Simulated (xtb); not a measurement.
**GFN1-xTB run of C2H9AsSi+ (SMILES C[SiH2][AsH+]C)**

Aim: the vertical ionisation energy of C2H9AsSi+ at GFN1-xTB, from 2 runs. 

The calculation is run with xtb 6.7.1.

4 further runs of the same task are left out: 4 set aside as unsound or not needed.

## 1. The system as given

C2H9AsSi+: 13 atoms, total charge +1, spin state doublet. SMILES: `C[SiH2][AsH+]C`. The shape comes from GFN2-xTB, which is rough for such elements, and wasn't checked as a minimum. This is one conformer, not always the lowest.

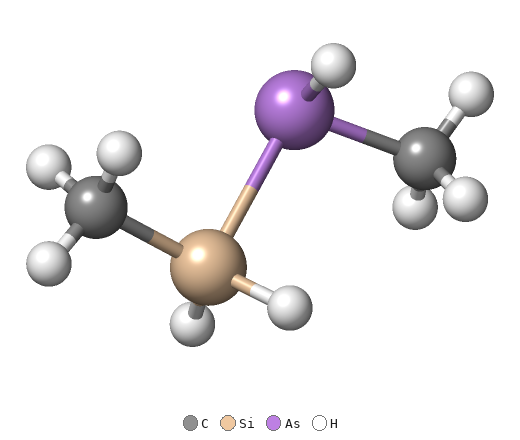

Viewed from a chosen angle; carbon grey, silicon light orange, arsenic purple, hydrogen white.

## 2. Energy and gradient at GFN1-xTB

Contents of in.coord:

```
$coord angs
    -0.3979900     2.4046800    -0.4733300  C
    -1.0325500     0.6721800    -0.0792000  Si
     1.1141100    -0.6724300    -0.3940700  As
     0.6776200    -2.4461500     0.2840200  C
     0.4065400     2.7020700     0.2021100  H
    -1.1897000     3.1466900    -0.3812400  H
    -0.0131300     2.4614800    -1.4932800  H
    -1.3502300     0.3490400     1.3205100  H
    -1.8963000    -0.0045500    -1.0535600  H
     1.8593300    -0.2168700     0.8229700  H
    -0.0384400    -2.9439800    -0.3684600  H
     1.5824400    -3.0557300     0.3162300  H
     0.2783100    -2.3964400     1.2973200  H
$end
```

Launch:

```bash
$ xtb -c 1 --uhf 1 --gfn 1 --grad -- in.coord | tee run.log
```

Log, cut to the lines that bear on the results:

```text
* xtb version 6.7.1
[...]
          :  # basis functions                  46          :
[...]
          :  # electrons                        25          :
[...]
          :  Hamiltonian                  GFN1-xTB          :
[...]
          :  net charge                          1          :
          :  unpaired electrons                  1          :
[...]
   *** convergence criteria satisfied after 12 iterations ***
[...]
         ::                     SUMMARY                     ::
         :::::::::::::::::::::::::::::::::::::::::::::::::::::
         :: total energy             -12.802709361985 Eh    ::
         :: gradient norm              0.026387601274 Eh/a0 ::
         :: HOMO-LUMO gap              4.511921769221 eV    ::
         ::.................................................::
         :: SCC energy               -12.939259224733 Eh    ::
         :: -> electrostatic           0.095525530197 Eh    ::
         :: repulsion energy           0.141173236904 Eh    ::
         :: dispersion energy         -0.004623374156 Eh    ::
         :: halogen bond corr.         0.000000000000 Eh    ::
         :: add. restraining           0.000000000000 Eh    ::
         :: total charge               1.000000000000 e     ::
         :::::::::::::::::::::::::::::::::::::::::::::::::::::
[...]
        13        1.0000           -0.5846835             -15.9100 (HOMO)
        14                         -0.4188734             -11.3981 (LUMO)
[...]
     #   Z sym  total        # sym  WBO       # sym  WBO       # sym  WBO
 ---------------------------------------------------------------------------
     1   6 C    3.978 --     2 Si   1.130     5 H    0.912     7 H    0.911
                             6 H    0.906
     2  14 Si   3.862 --     1 C    1.130     9 H    0.890     8 H    0.884
                             3 As   0.651
     3  33 As   2.865 --     4 C    1.084    10 H    0.937     2 Si   0.651
     4   6 C    3.988 --     3 As   1.084    11 H    0.962    13 H    0.942
                            12 H    0.939
     5   1 H    0.988 --     1 C    0.912
     6   1 H    0.983 --     1 C    0.906
     7   1 H    0.987 --     1 C    0.911
     8   1 H    0.994 --     2 Si   0.884
     9   1 H    0.993 --     2 Si   0.890
    10   1 H    0.995 --     3 As   0.937
[...]
          | TOTAL ENERGY              -12.802709361985 Eh   |
          | GRADIENT NORM               0.026387601274 Eh/α |
          | HOMO-LUMO GAP               4.511921769221 eV   |
           -------------------------------------------------
[...]
```

Standard error:

```text
normal termination of xtb
```

Wall time 0.033 s (1 thread of Intel Xeon Platinum 8375C at 2.90GHz (Ice Lake), shared host).

## 3. Singlet [C2H9AsSi]2+, same level

Contents of struc.xyz:

```xyz
13
C2H9AsSi
C     -0.39799000     2.40468000    -0.47333000
Si    -1.03255000     0.67218000    -0.07920000
As     1.11411000    -0.67243000    -0.39407000
C      0.67762000    -2.44615000     0.28402000
H      0.40654000     2.70207000     0.20211000
H     -1.18970000     3.14669000    -0.38124000
H     -0.01313000     2.46148000    -1.49328000
H     -1.35023000     0.34904000     1.32051000
H     -1.89630000    -0.00455000    -1.05356000
H      1.85933000    -0.21687000     0.82297000
H     -0.03844000    -2.94398000    -0.36846000
H      1.58244000    -3.05573000     0.31623000
H      0.27831000    -2.39644000     1.29732000
```

Launch:

```bash
$ xtb --grad --gfn 1 --chrg 2 -- struc.xyz > xtb.out
```

Log, cut to the lines that bear on the results:

```text
* xtb version 6.7.1
[...]
          :  # basis functions                  46          :
[...]
          :  # electrons                        24          :
[...]
          :  Hamiltonian                  GFN1-xTB          :
[...]
          :  net charge                          2          :
          :  unpaired electrons                  0          :
[...]
   *** convergence criteria satisfied after 23 iterations ***
[...]
         ::                     SUMMARY                     ::
         :::::::::::::::::::::::::::::::::::::::::::::::::::::
         :: total energy             -12.106196431697 Eh    ::
         :: gradient norm              0.038355487766 Eh/a0 ::
         :: HOMO-LUMO gap              0.245028295231 eV    ::
         ::.................................................::
         :: SCC energy               -12.242746294445 Eh    ::
         :: -> electrostatic           0.369918102753 Eh    ::
         :: repulsion energy           0.141173236904 Eh    ::
         :: dispersion energy         -0.004623374156 Eh    ::
         :: halogen bond corr.         0.000000000000 Eh    ::
         :: add. restraining           0.000000000000 Eh    ::
         :: total charge               2.000000000000 e     ::
         :::::::::::::::::::::::::::::::::::::::::::::::::::::
[...]
        12        1.9827           -0.8142774             -22.1576 (HOMO)
        13        0.0173           -0.8052728             -21.9126 (LUMO)
[...]
          | TOTAL ENERGY              -12.106196431697 Eh   |
          | GRADIENT NORM               0.038355487766 Eh/α |
          | HOMO-LUMO GAP               0.245028295231 eV   |
           -------------------------------------------------
[...]
```

Standard error:

```text
normal termination of xtb
```

It took 0.038 s on 1 thread of Intel Xeon Platinum 8375C at 2.90GHz (Ice Lake), shared host.

## 4. Results

Level: GFN1-xTB.

```
                                            quantity          value
                     doublet C2H9AsSi+: total energy   -12.80271 Eh
      doublet C2H9AsSi+: HOMO energy (partly filled)      -15.91 eV
                      doublet C2H9AsSi+: LUMO energy      -11.40 eV
                doublet C2H9AsSi+: dispersion energy  -12.14 kJ/mol
         doublet C2H9AsSi+: largest force on an atom     0.733 eV/Å
                  singlet [C2H9AsSi]2+: total energy   -12.10620 Eh
                   singlet [C2H9AsSi]2+: HOMO energy      -22.16 eV
                   singlet [C2H9AsSi]2+: LUMO energy      -21.91 eV
                 singlet [C2H9AsSi]2+: HOMO–LUMO gap        0.24 eV
             singlet [C2H9AsSi]2+: dispersion energy  -12.14 kJ/mol
      singlet [C2H9AsSi]2+: largest force on an atom     1.133 eV/Å
vertical ionisation energy (to the singlet dication)      18.953 eV
```

In words: The vertical ionisation energy comes to 18.95 eV (1829 kJ/mol). The largest force (doublet C2H9AsSi+) is 0.73 eV/Å: the shape isn't a stationary point for this species at this level. Only the singlet of the ionised species was computed; a triplet could lie lower. xTB total energies overstate such differences by several eV unless an empirical shift is taken off; none is applied here. Mulliken charges (doublet C2H9AsSi+) run from -0.18 on C1 to +0.45 on Si2.
